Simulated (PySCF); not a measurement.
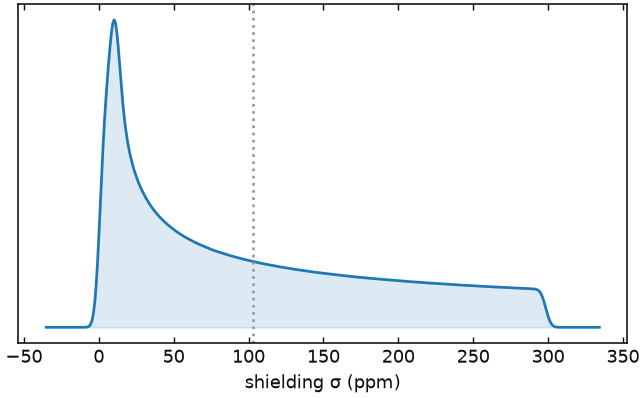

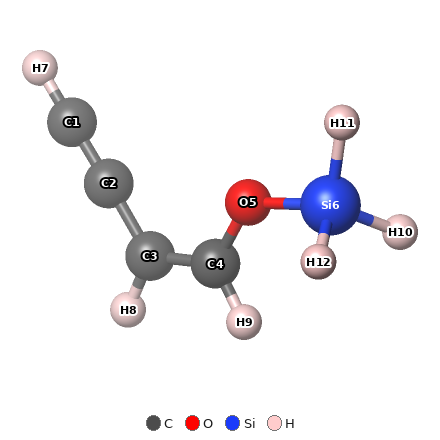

Static powder pattern (¹³C) from GIAO shielding tensors of C₄H₆OSi, SMILES C#C/C=C\O[SiH3], PBE0/pcSseg-1 (IEF-PCM acetonitrile) in PySCF 2.14.0, at a PBE0-D3(BJ)/def2-SVP geometry (no frequency check); absolute shielding, one fixed geometry of the isolated molecule without any motion, no dipolar terms. The dotted line is the isotropic value; skew is 3(σiso − σ22)/span.

Question: The pattern belongs to C2. Give the principal values, span and skew.

Answer: C2: σ11, σ22, σ33 = 1, 11, 298 ppm, isotropic 103, span 298 ppm, skew 0.93.

Note: one conformer of a flexible molecule.

The PBE0/pcSseg-1 NMR shielding run behind this (12 atoms in its input) needed 21 s of wall time on one thread of Arm Neoverse N1, with a peak memory of 0.79 GiB. The host was shared, so the time is rough.
